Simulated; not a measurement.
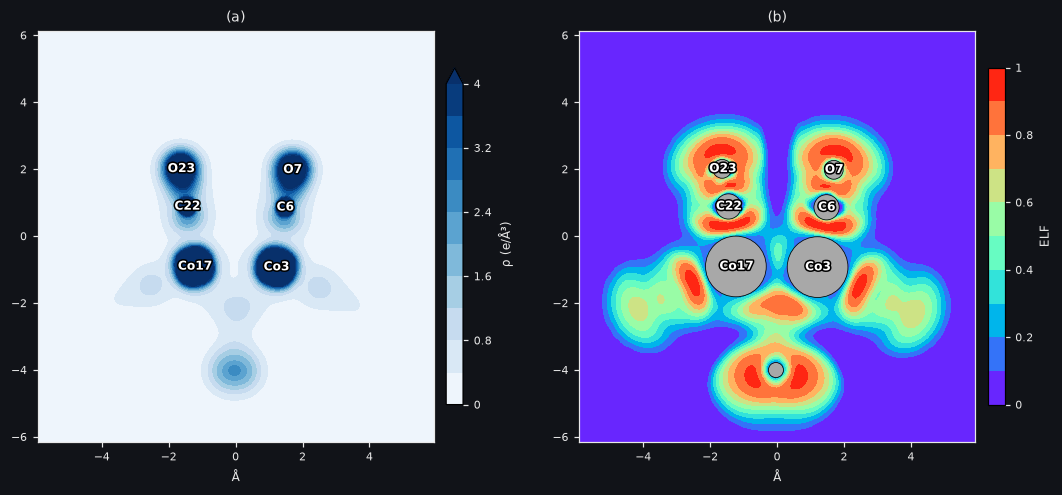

The picture shows: C10ClCo2O9Rh. (a) electron density; (b) ELF on the plane of atoms C6, Co3 and Co17. Grey discs cover the atomic cores in the ELF map.

Geometry: GFN2-xTB; core potentials replace the inner electrons of Rh.

Method: isolated molecule in a Gaussian basis; Hartree-Fock.

| atom | x (Å) | y (Å) | z (Å) |
| --- | --- | --- | --- |
| C | 0.1047 | -0.0025 | -1.3403 |
| Cl | 0.2354 | -0.0021 | -3.0320 |
| Co | 0.7354 | -1.2386 | 0.0395 |
| C | 2.4345 | -1.4730 | -0.4805 |
| O | 3.5012 | -1.6721 | -0.8289 |
| C | 0.7782 | -1.4962 | 1.8278 |
| O | 0.8399 | -1.7065 | 2.9479 |
| C | 0.0964 | -2.7539 | -0.6662 |
| O | -0.2595 | -3.7303 | -1.1375 |
| Rh | -1.4663 | 0.0282 | -0.0183 |
| C | -2.5502 | -1.3762 | -0.7374 |
| O | -3.2326 | -2.1775 | -1.1763 |
| C | -1.9623 | 0.0517 | 1.8718 |
| O | -2.3252 | 0.0818 | 2.9525 |
| C | -2.4861 | 1.4699 | -0.7577 |
| O | -3.1247 | 2.2968 | -1.2146 |
| Co | 0.7847 | 1.2026 | 0.0433 |
| C | 2.4791 | 1.3794 | -0.5160 |
| O | 3.5407 | 1.5402 | -0.8979 |
| C | 0.1924 | 2.7558 | -0.6183 |
| O | -0.1323 | 3.7609 | -1.0503 |
| C | 0.8649 | 1.4349 | 1.8339 |
| O | 0.9517 | 1.6269 | 2.9555 |

Q: Describe what can be read from this map.

A: Atoms in the plane: Co, C and O. C–O (1.14 Å): ρ at the midpoint is about 4 e/Å³; the ELF peaks at about 0.90 between the atoms (a multiple bond). C–Co (1.81 Å): the density is about 0.91 e/Å³ at the midpoint; the ELF peaks at about 0.95 in the valence shell of C, 0.6 Å from its nucleus, and is about 0.20 at the midpoint. Co–Co (2.44 Å): ρ at the midpoint is about 0.37 e/Å³; the ELF is about 0.30 at the midpoint. The ELF also peaks beside Cl2, O7 and O23, away from the bonds: lone-pair regions.

A run of the calculation behind this (23 atoms in its input) took 7 min of wall time on 8 threads of Arm Neoverse V1. The command was `dft run job.yaml --threads 8 --pin off --max-ram 17400MiB --events-out events.jsonl --progress --plain --runs-dir runs`. The host was shared, and the program was a development build.
